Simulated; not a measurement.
**BH3OSSi: density, localisation and related maps**

Input file:

```
crystal:
  periodic: [false, false, false]
  atoms:
    - {symbol: B, position_ang: [-1.092300, 0.107549, -0.667655]}
    - {symbol: O, position_ang: [0.181129, 0.532251, -0.953456]}
    - {symbol: Si, position_ang: [0.833145, -0.064383, 0.475103]}
    - {symbol: S, position_ang: [-1.120255, -0.745071, 0.969942]}
    - {symbol: H, position_ang: [-2.032342, 0.271018, -1.379298]}
    - {symbol: H, position_ang: [1.384066, 1.012638, 1.327313]}
    - {symbol: H, position_ang: [1.846558, -1.114001, 0.228050]}
basis:
  gaussian: {orbitals: def2-TZVPP}
hamiltonian: {xc: pbe0, dispersion: d4}
output: {orbitals: {seedname: orbitals}}
```

Command:

```sh
dft run in.yaml --threads 2 --pin off --events-out ev --progress --plain --max-ram 4352MiB
```

Geometry: PBE0-D4/def2-TZVP.

Theory: RKS PBE0-D4/def2-TZVPP.

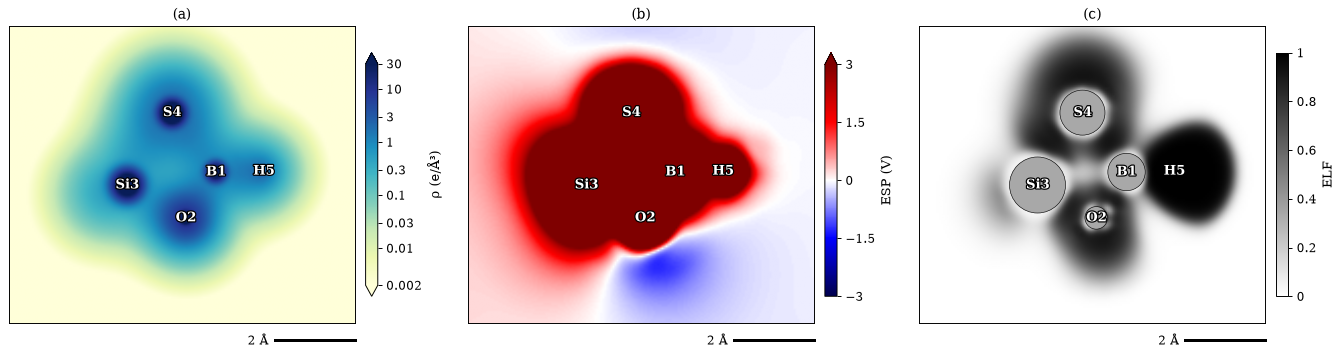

Figure 1. (a) electron density; (b) molecular electrostatic potential; (c) electron localisation function on the plane of atoms O2, Si3 and S4. Grey discs cover the atomic cores in the ELF map.

Describe what can be read from this map.

- The section cuts through B, O, Si, S and H sites.
- B–O (1.37 Å): ρ is about 2.1 e/Å³ halfway; the ELF peaks at about 0.85 between the atoms; a short, strongly polar bond.
- Si–O (1.68 Å): the density is about 1.1 e/Å³ at the midpoint; the ELF peaks at about 0.85 between the atoms, as expected for a polar covalent bond.
- B–S (1.85 Å): ρ at the midpoint is about 1.1 e/Å³, with its minimum of 0.97 e/Å³ about 0.6 Å from B; the ELF peaks at about 0.90 between the atoms, as expected for a shared electron pair.
- Si–S (2.13 Å): ρ at the midpoint is about 0.83 e/Å³; the ELF peaks at about 0.90 between the atoms (a shared electron pair).
- B–H (1.19 Å): ρ is about 1.3 e/Å³ halfway; the ELF climbs to about 1 towards the hydrogen, as it does in any bond to H: an ordinary covalent bond to hydrogen.
- The ELF also peaks beside O2 and S4, away from the bonds: lone-pair regions.
- In this plane, outside the dense part of the molecule, the potential is most negative (−1.3 V) near O2.

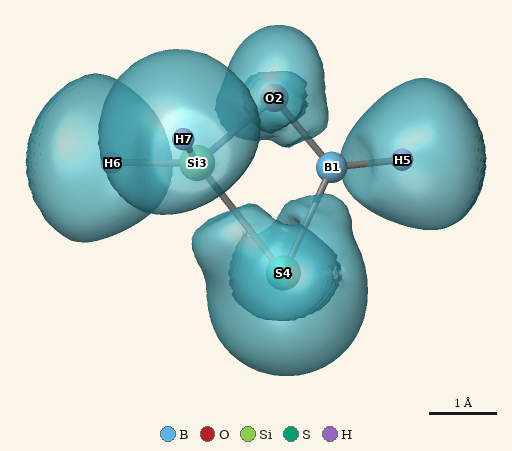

Figure 2. Isosurface of the ELF at 0.75 (cyan), seen at an oblique angle. Only the valence region is drawn (cores and ρ < 0.01 e/Å³ removed).

Describe the localisation domains.

The surface consists of three regions around hydrogen nuclei, one region on O in which the atom's valence shell and bonds are merged and one region on S in which the atom's valence shell and bonds are merged.

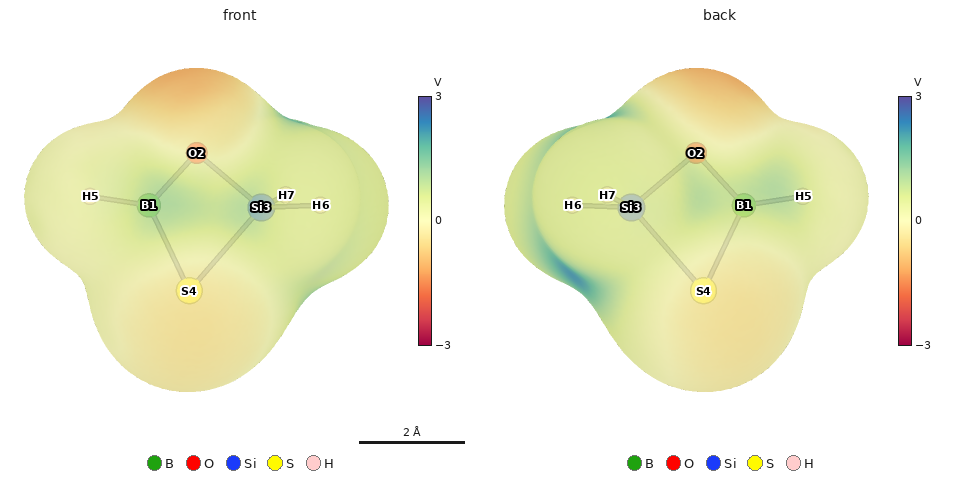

Figure 3. The electrostatic potential painted on the density surface at 0.002 e/bohr³, seen from the front and from behind; the colour scale runs from red (negative) to blue (positive).

Describe the electrostatic potential map.

The most negative region (about −1.0 V) lies over O2, the most positive (about +2.1 V) over Si3. O2 is a likely acceptor of a hydrogen bond.

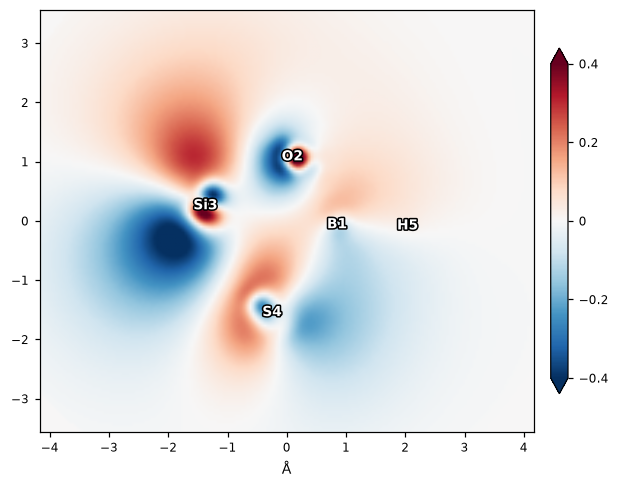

Figure 4. The LUMO on the plane of atoms B1, S4 and Si3 (values in Å⁻³ᐟ²; the overall sign is arbitrary).

Where does this orbital lie, and at what energy?

By Hirshfeld shares it lies mainly on Si3 (about 60 %), S4 (about 15 %), H7 (about 5 %) and H6 (about 5 %). Its energy is −0.60 eV.

Time and hardware: the PBE0-D4/def2-TZVPP run behind this (7 atoms in its input) needed 3 s of wall time on 2 threads of Arm Neoverse V1. The host was shared, so the time is rough. The program was a development build.
